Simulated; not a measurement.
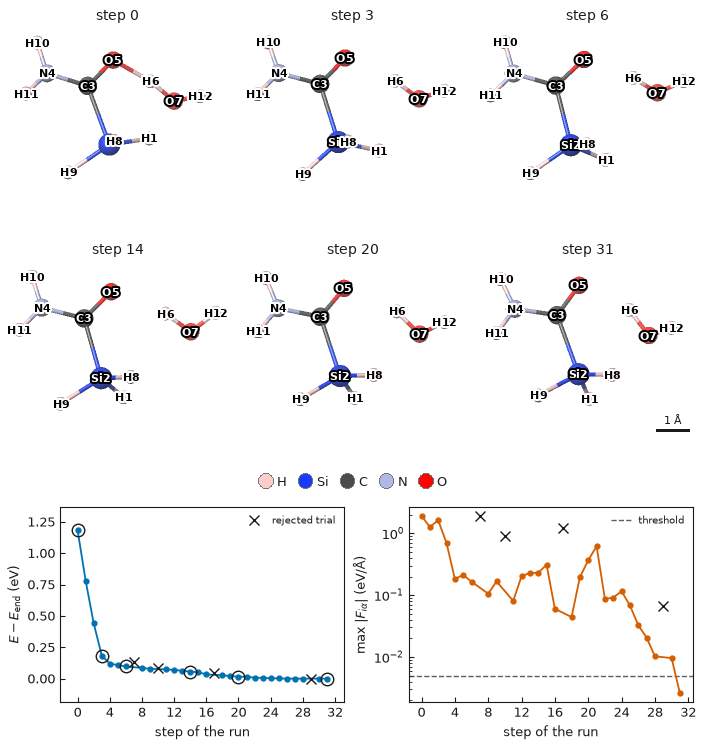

Frames of a relaxation of CH₇NO₂Si (started from a transition state, displaced along its imaginary mode), marked on the history of the run. The picture is a ball-and-stick view, seen at a tilt.

These are results of RKS PBE0-D4/def2-TZVP, not measurements.

Input file:
```yaml
crystal:
  periodic: [false, false, false]
  atoms:
    - {symbol: H, position_ang: [1.767767, 0.019728, -0.176195]}
    - {symbol: Si, position_ang: [0.804078, -0.892452, 0.644788]}
    - {symbol: C, position_ang: [-0.750171, 0.007965, -0.126101]}
    - {symbol: N, position_ang: [-1.972745, -0.510872, -0.047235]}
    - {symbol: O, position_ang: [-0.574211, 1.098952, -0.677932]}
    - {symbol: H, position_ang: [0.754248, 1.342836, -0.837354]}
    - {symbol: O, position_ang: [1.736222, 1.357547, -0.950569]}
    - {symbol: H, position_ang: [0.551696, -0.676381, 2.111609]}
    - {symbol: H, position_ang: [0.450218, -2.356776, 0.449653]}
    - {symbol: H, position_ang: [-2.755348, -0.009959, -0.437506]}
    - {symbol: H, position_ang: [-2.145079, -1.381158, 0.441832]}
    - {symbol: H, position_ang: [2.133224, 2.000471, -0.395190]}
basis:
  gaussian: {orbitals: def2-TZVP}
hamiltonian: {xc: pbe0, dispersion: d4}
relax: {f_tol: 0.005, max_steps: 200}
```

Launched with:
```bash
dft run in.yaml --threads 8 --pin off --events-out ev --progress --plain --max-ram 19148MiB
```

Describe the path.

Answer. The largest move after the best rigid fit is that of H1, 1.29 Å. By element the largest moves are H 1.29 Å, O 0.43 Å, Si 0.22 Å, C 0.18 Å, N 0.11 Å. Among the contacts that change: O5–H6 1.360 → 1.727 Å, Si2–O7 2.911 → 2.681 Å, H1–Si2 1.560 → 1.475 Å, Si2–H8 1.504 → 1.478 Å. Bond angles that change, for instance: H1–Si2–H9 129.8° → 106.8°, H1–Si2–C3 90.8° → 112.8°, C3–Si2–H8 100.7° → 112.3°. Groups turn about Si2–C3 by about 40°. The energy falls by 1.181 eV in 27 accepted moves (31 points after the start). Largest force component: 1.9 eV/Å at the start, 0.0026 eV/Å at the end. The line search rejected the trial steps at points 7, 10, 17, 29 of the run. From step 0 to 3: H1 moves most (0.47 Å), energy −0.997 eV. From step 3 to 6: H atoms move most (0.39 Å), energy −0.087 eV. From step 6 to 14: H8 moves most (0.57 Å), energy −0.041 eV. From step 14 to 20: H12 moves most (0.59 Å), energy −0.041 eV. From step 20 to 31: H12 moves most (0.36 Å), energy −0.015 eV.

Run time: a run of the PBE0-D4/def2-TZVP calculation behind this (12 atoms in its input) needed 69 s (wall time) on 8 threads of Arm Neoverse V1. The host was shared with other jobs. The program was a development build.
